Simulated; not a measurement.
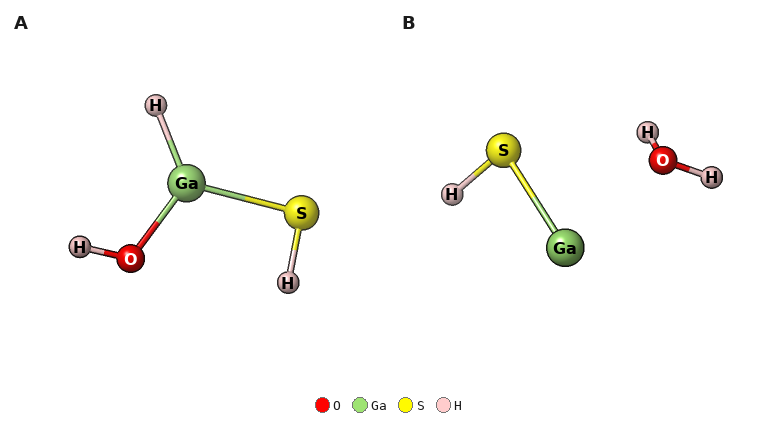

2 stationary structures of one formula. Geometries: PBE0-D4/def2-TZVP. Electronic energies: RHF-CCSD(T) (frozen core)/def2-TZVPP, without zero-point energy. No frequency run is at hand to confirm each as a minimum.

Which is lowest in energy, and by how much?

Answer. A is lowest (Cs); B lies 0.657 eV above it (C1).

Give E(B) − E(A) in eV at these levels too: RHF-CCSD(T) (frozen core)/def2-TZVPP; PBE0-D4/def2-TZVP; PBE0-D4/def2-TZVPP; PBE-D4/def2-TZVPP; ωB97M-V/def2-TZVPP; r2SCAN-D4/def2-TZVPP; B3LYP-D4/def2-TZVPP.

```tsv
level	E(B) − E(A) (eV)
RHF-CCSD(T) (frozen core)/def2-TZVPP	+0.657
PBE0-D4/def2-TZVP	+0.522
PBE0-D4/def2-TZVPP	+0.486
PBE-D4/def2-TZVPP	+0.374
ωB97M-V/def2-TZVPP	+0.456
r2SCAN-D4/def2-TZVPP	+0.628
B3LYP-D4/def2-TZVPP	+0.338
```

Cost: 14 timed runs behind this (inputs of 6 atoms) took 1.6 s to 2 min of wall time each (median 3.2 s), on 2 threads of Intel Xeon Platinum 8259CL. The hosts were shared with other jobs. The program was a development build.
